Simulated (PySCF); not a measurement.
## Electronic structure of C₆H₄F₃P in real space

```yaml
atoms:
  - { symbol: F, position_ang: [2.3298, 1.0868, -0.9483] }
  - { symbol: C, position_ang: [1.9162, 0.2512, 0.0227] }
  - { symbol: F, position_ang: [2.6277, -0.8750, -0.1188] }
  - { symbol: F, position_ang: [2.3218, 0.8089, 1.1826] }
  - { symbol: C, position_ang: [0.4304, 0.0335, -0.0069] }
  - { symbol: C, position_ang: [-0.0800, -1.2569, 0.0542] }
  - { symbol: C, position_ang: [-1.4310, -1.5247, 0.0472] }
  - { symbol: P, position_ang: [-2.6975, -0.3403, -0.0315] }
  - { symbol: C, position_ang: [-1.7473, 1.1123, -0.0907] }
  - { symbol: C, position_ang: [-0.3727, 1.1680, -0.0733] }
  - { symbol: H, position_ang: [0.6170, -2.0824, 0.1059] }
  - { symbol: H, position_ang: [-1.7401, -2.5608, 0.0961] }
  - { symbol: H, position_ang: [-2.2910, 2.0465, -0.1444] }
  - { symbol: H, position_ang: [0.1161, 2.1324, -0.1169] }
```

Geometry: GFN2-xTB.

These are results of PySCF, PBE0/pcSseg-1, SCF density, gas phase, non-relativistic, not measurements.

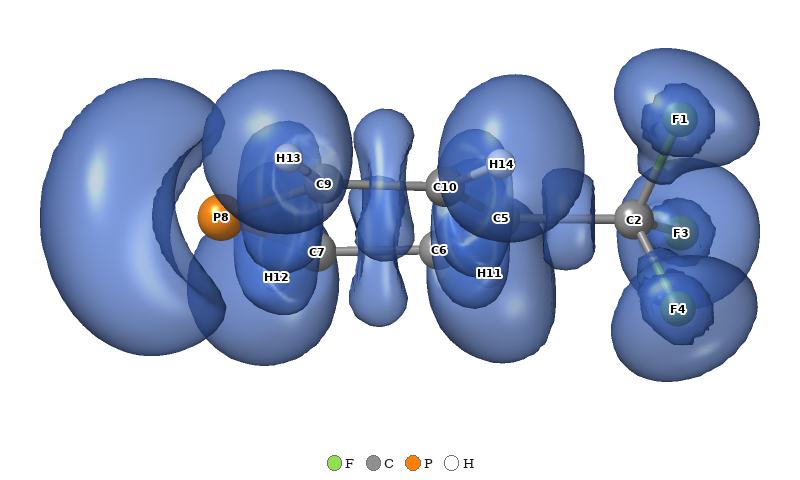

Figure 1. Isosurface of the electron localisation function at 0.75 (blue), seen from one side. Core shells and regions of very low density are left out.

### What do the ELF domains correspond to?

At this value the surface marks out five regions between bonded C–C atoms (shared pairs), two regions between bonded C–P atoms (shared pairs), four regions around hydrogen nuclei, three regions on F in which the atom's valence shell and bonds are merged and one lobe on P, pointing away from the bonds (lone pairs).


C–F (1.34 Å): the ELF peaks at about 0.85 between the atoms, as expected for a shared but strongly polarised pair. C–C (1.38 Å): the ELF peaks at about 0.95 between the atoms; localised, covalent bonding.

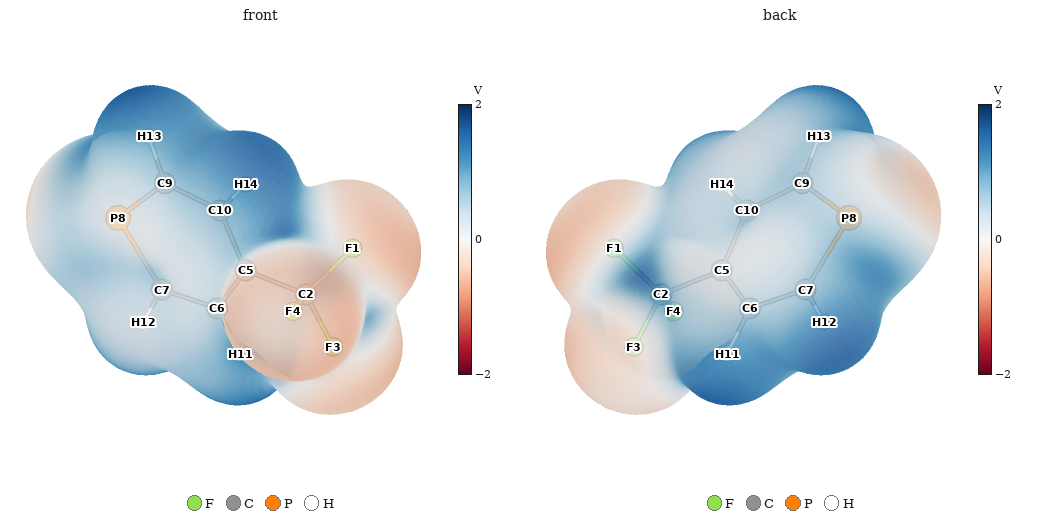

Figure 2. The electrostatic potential painted on the density surface at 0.004 e/bohr³, seen from the front and from behind; the colour scale runs from red (negative) to blue (positive).

### Which sites attract a positive test charge, and which a negative one?

A positive charge is drawn to the negative regions and a negative charge to the positive ones. The most negative region (about −0.6 V) lies over F1 and F4, the most positive (about +1.6 V) over the C and H atoms.

### What dipole moment does the calculation give?

Its dipole moment is 1.36 D.

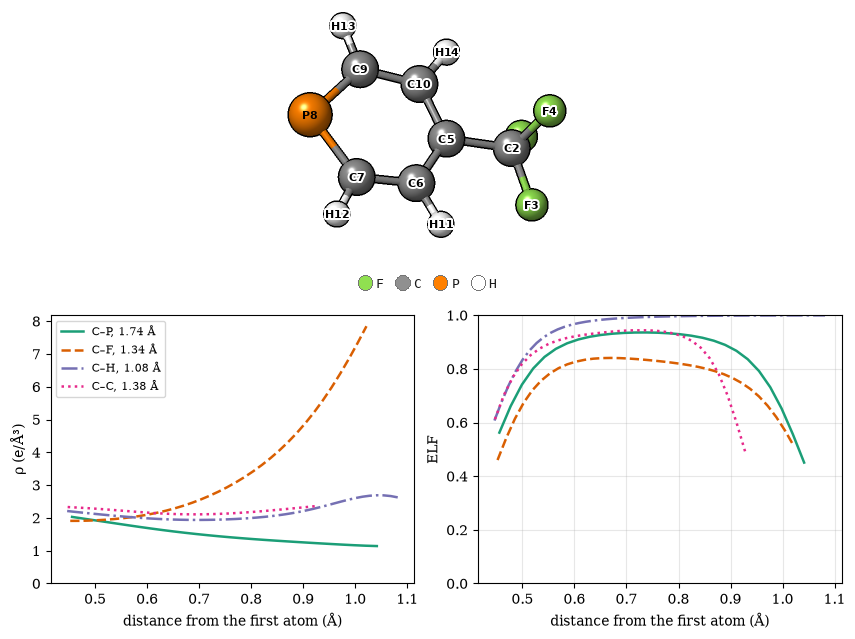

Figure 3. Total electron density and electron localisation function along straight lines between neighbouring atoms. The curves leave out the atomic cores. The structure is drawn too.

### What can be read from the curves?

C–P (1.74 Å): ρ is about 1.3 e/Å³ halfway; the ELF peaks at about 0.95 between the atoms; localised, covalent bonding.
C–F (1.34 Å): ρ at the midpoint is about 2.4 e/Å³; the ELF peaks at about 0.85 between the atoms; a polar covalent bond.
C–H (1.08 Å): ρ is about 2.1 e/Å³ halfway; the ELF climbs to about 1 towards the hydrogen, as it does in any bond to H (a covalent bond by its length).
C–C (1.38 Å): ρ is about 2.1 e/Å³ halfway; the ELF peaks at about 0.95 between the atoms, as expected for a covalent bond.

Cost: the PBE0/pcSseg-1 NMR shielding run behind this (14 atoms in its input) took 40 s (wall time) on one thread of Arm Neoverse V2, with a peak memory of 0.89 GiB. The host was shared with other jobs, which can slow a run.
